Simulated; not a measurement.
## Electronic structure of CH₆AlFO in real space

Input file:

```
crystal:
  periodic: [false, false, false]
  atoms:
    - {symbol: Al, position_ang: [-0.479260, -0.020887, -0.177862]}
    - {symbol: H, position_ang: [-0.476292, 1.686755, -0.635772]}
    - {symbol: C, position_ang: [0.378455, -0.432502, 1.502285]}
    - {symbol: F, position_ang: [-1.943870, -0.673391, -0.602808]}
    - {symbol: H, position_ang: [0.083290, 1.167155, -1.392928]}
    - {symbol: O, position_ang: [0.565084, 0.088293, -1.704139]}
    - {symbol: H, position_ang: [1.331343, 0.092762, 1.606337]}
    - {symbol: H, position_ang: [-0.250524, -0.154446, 2.352354]}
    - {symbol: H, position_ang: [0.579353, -1.505192, 1.586350]}
    - {symbol: H, position_ang: [0.212321, -0.248547, -2.533818]}
basis:
  gaussian: {orbitals: def2-TZVPP}
hamiltonian: {xc: pbe0, dispersion: d4}
output: {orbitals: {seedname: orbitals}}
```

Command:

```sh
dft run in.yaml --threads 4 --pin off --events-out ev --progress --plain --max-ram 9574MiB
```

A transition-state structure; geometry: PBE0-D4/def2-TZVP.

All numbers below come from RKS PBE0-D4/def2-TZVPP.

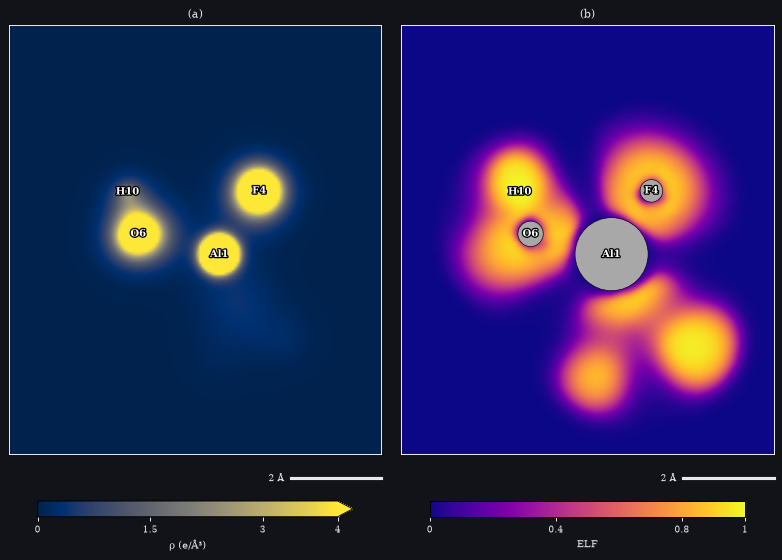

Figure 1. (a) electron density; (b) ELF on the plane of atoms F4, Al1 and O6. Grey discs cover the atomic cores in the ELF map.

What does the map show?

The section cuts through Al, F, O and H sites. Al–F (1.66 Å): ρ is about 0.88 e/Å³ halfway; the ELF peaks at about 0.85 in the valence shell of F, 0.6 Å from its nucleus, and is about 0.35 at the midpoint. Al–O (1.85 Å): the density is about 0.65 e/Å³ at the midpoint; the ELF peaks at about 0.90 in the valence shell of O, 0.6 Å from its nucleus, and is about 0.50 at the midpoint. O–H (0.96 Å): ρ is about 3.8 e/Å³ halfway; the ELF climbs to about 1 towards the hydrogen, as it does in any bond to H (an ordinary covalent bond to hydrogen). The ELF also peaks beside O6 and F4, away from the bonds: lone-pair regions.

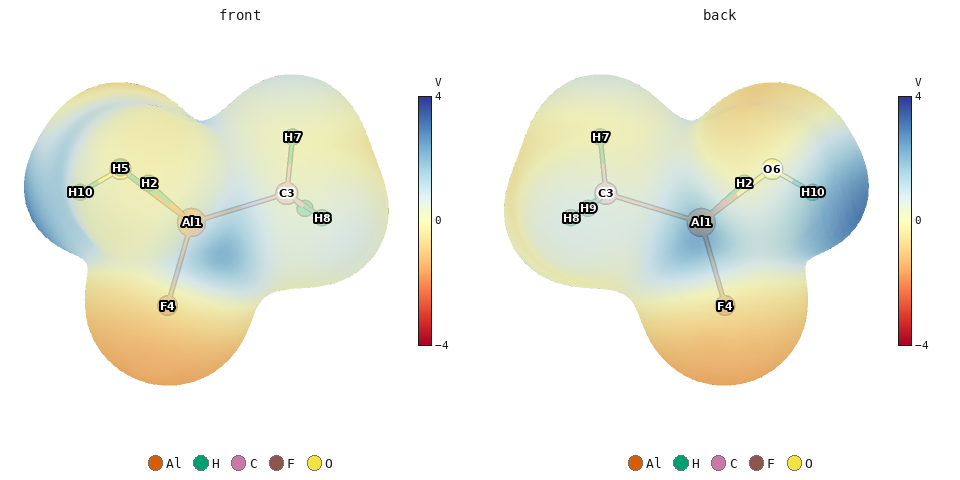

Figure 2. The molecular electrostatic potential painted on the density surface at 0.002 e/bohr³, seen from the front and from behind; red is negative and blue positive.

Where is the surface potential most negative and most positive?

The most negative region (about −1.5 V) lies over F4, the most positive (about +3.0 V) over H10.

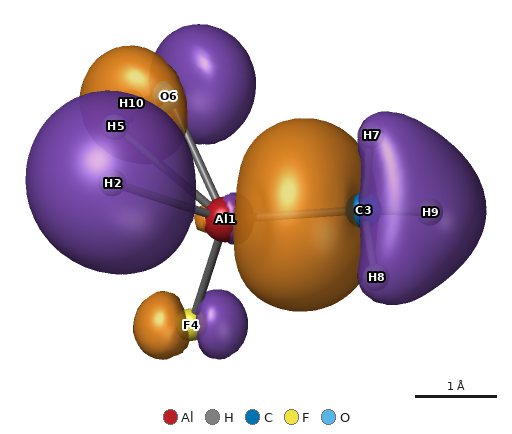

Figure 3. The HOMO at ±0.1 Å⁻³ᐟ² (orange and purple are the two phases), seen at a tilt.

What is the character of this orbital?

It lies mainly on C3 (about 30 %), H2 (about 20 %), O6 (about 15 %) and Al1 (about 15 %). Its energy is −8.15 eV.

A run of the PBE0-D4/def2-TZVPP calculation behind this (10 atoms in its input) took 1.4 s on 4 threads of Intel Xeon Platinum 8488C. The host was shared, so the time is rough. The program was a development build.
